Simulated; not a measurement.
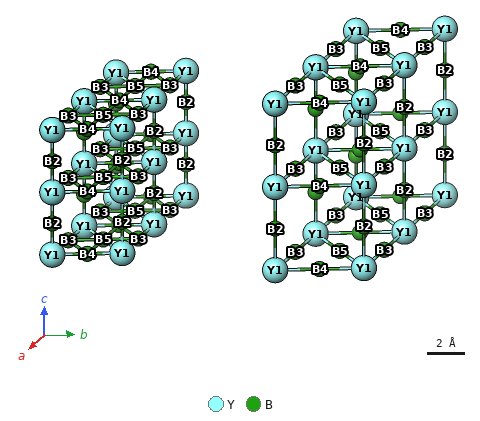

Two geometries of solid YB₄ (a generated structure, set up in P6/mmm) (coarse preliminary run), drawn at one scale. One is the start of a relaxation, the other its converged end. Style: ball-and-stick. Shown: the cell of the calculation, repeated 2 × 1 × 2 with one cell outlined, from a free direction.

The calculation used DFT PBE, scalar-relativistic, plane waves, PAW. Settings: plane-wave cutoff 420 eV; k-point mesh 6 × 6 × 4; occupations gaussian; smearing width 0.1 eV; no spin polarisation; cell and atoms relaxed; force threshold 0.04 eV/Å; at most 70 steps.

**Which geometry has the lower energy?**

The right one is the relaxed one. No atom moves by more than 0.005 Å relative to the cell. Cell: a = b 3.798 → 4.820 Å (+26.9 %), c 3.811 → 5.084 Å (+33.4 %). Volume +114.9 %. Among the contacts that change: Y1–B2 1.905 → 2.542 Å, Y1–B3 1.899 → 2.410 Å, B3–B4 1.899 → 2.410 Å. The space group stays P6/mmm (No. 191). Over 9 accepted moves (11 points after the start) the energy falls by 1827 meV per atom. All forces vanish by symmetry, so only the cell relaxes. The pressure goes from 97.31 to −0.09 GPa. The SCF was repeated twice at an unchanged geometry on a basis and grid sized afresh for the cell, which shifted the energy by 67.9 meV per atom at most. The run took 49 s on 1 thread of Intel(R) Xeon(R) Processor @ 2.50GHz (Skylake/Cascade Lake), with other jobs on the host, peak memory 0.4 GiB.

Limits of the set-up: the k-point mesh is coarse for a cell with partly filled bands.
